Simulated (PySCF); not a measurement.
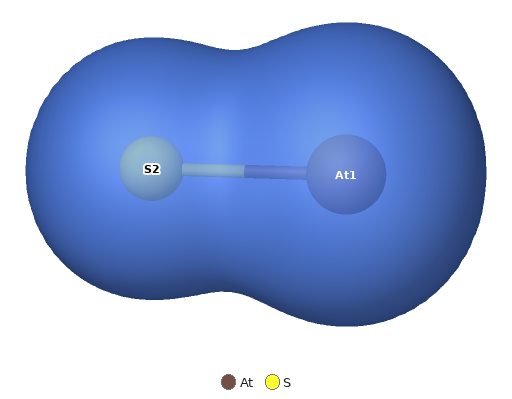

Figure. AtS (doublet). Isosurface of the electron density at 0.05 e/Å³ (blue), seen from one side.

Level of theory: PBE0/x2c-TZVPPall, spin-free X2C-1e, Gaussian nucleus, at a bond length of 2.402 Å (PySCF 2.14.0).

```yaml
atoms:
  - { symbol: At, position_ang: [0.0000, 0.0000, -0.3174] }
  - { symbol: S, position_ang: [0.0000, 0.0000, 2.0846] }
```

What does this surface tell about the bonding?

Answer. At this value the surface is in one piece. It bridges the sampled At–S (2.40 Å) contact, where the density stays above the isovalue. On the grid the lowest density along these lines, outside the cores, is 0.69 e/Å³ (At–S, 2.40 Å).
